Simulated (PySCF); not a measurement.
# C₅H₅F₃Si (SMILES C#C/C(=C\[SiH3])C(F)(F)F): what the fields show

```xyz
14

C    -0.9968    2.2137    0.6351
C    -0.3229    1.2611    0.3514
C     0.5351    0.1869    0.0266
C     0.1216   -1.0423   -0.2870
Si   -1.6990   -1.5400   -0.3437
C     1.9979    0.5662    0.0664
F     2.3762    1.0033    1.2812
F     2.8158   -0.4519   -0.2390
F     2.2888    1.5567   -0.7964
H    -1.6069    3.0313    0.8801
H     0.8772   -1.7809   -0.5176
H    -2.2810   -1.3343    0.9819
H    -1.7277   -2.9535   -0.7183
H    -2.3791   -0.7169   -1.3428
```

Geometry: GFN2-xTB.

The calculation used PySCF, CAM-B3LYP/def2-SVPD, SCF density, gas phase.

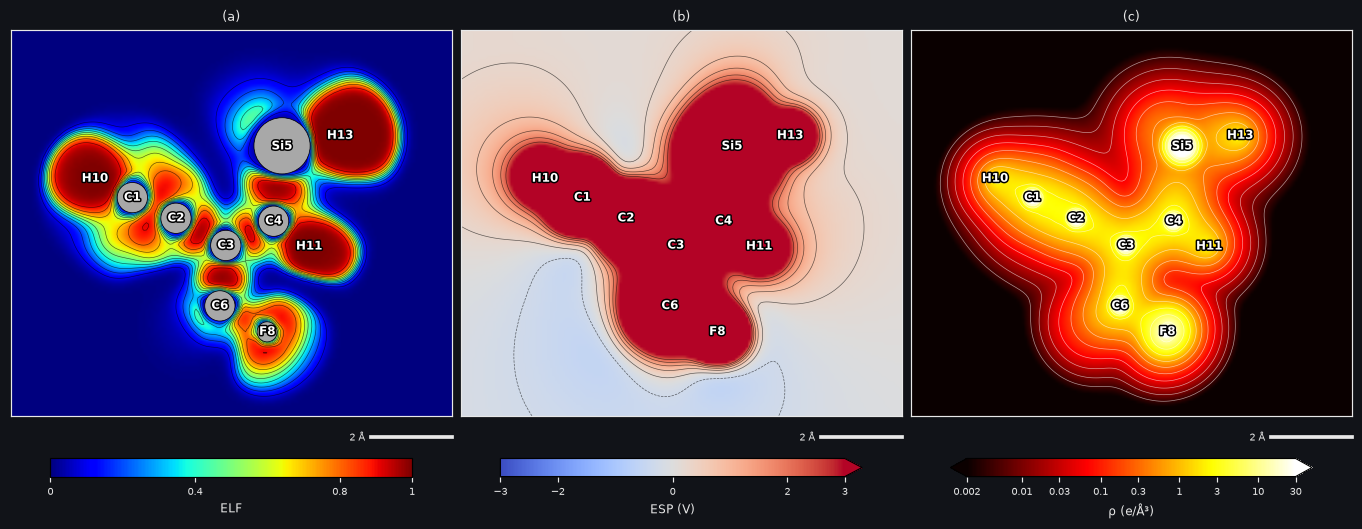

Figure 1. (a) electron localisation function; (b) electrostatic potential; (c) electron density on the plane of atoms C2, C3 and C6. Grey discs cover the atomic cores in the ELF map.

**What does the map show?**

The section cuts through C, Si, F and H sites. C–C (1.20 Å): ρ at the midpoint is about 2.7 e/Å³; the ELF peaks at about 0.85 between the atoms; a short, multiple covalent bond. C–F (1.34 Å): ρ at the midpoint is about 2.4 e/Å³; the ELF peaks at about 0.85 between the atoms; a polar covalent bond. C–Si (1.89 Å): the density is about 0.94 e/Å³ at the midpoint; the ELF peaks at about 1 between the atoms; a covalent bond. C–H (1.05 Å): ρ at the midpoint is about 2.1 e/Å³; the ELF climbs to about 1 towards the hydrogen, as it does in any bond to H (a covalent bond by its length). C–C (1.33 Å): ρ at the midpoint is about 2.3 e/Å³; the ELF peaks at about 0.95 between the atoms (a short, multiple covalent bond). The ELF also peaks beside F8, away from the bonds: lone-pair regions. In this plane, outside the dense part of the molecule, the potential is most negative (−0.6 V) near F8.

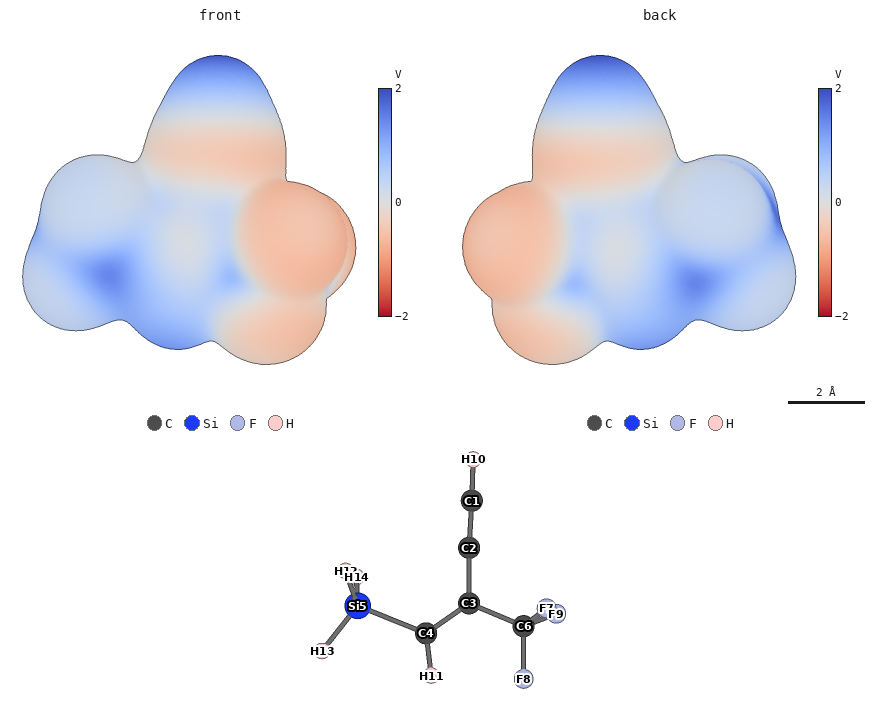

Figure 2. The molecular electrostatic potential painted on the density surface at 0.002 e/bohr³, seen from the front and from behind; the colour scale runs from red (negative) to blue (positive). The bare structure is drawn below in the same view.

**Describe the electrostatic potential map.**

The most negative region (about −0.7 V) lies over F7 and F9, the most positive (about +1.8 V) over H10.

**How polar is the molecule by this calculation?**

Its dipole moment is 2.61 D.

Time and hardware: the TDDFT CAM-B3LYP/def2-SVPD run behind this (14 atoms in its input) took 81 s on one thread of Arm Neoverse V1, with a peak memory of 1.1 GiB. The host was shared with other jobs, which can slow a run.
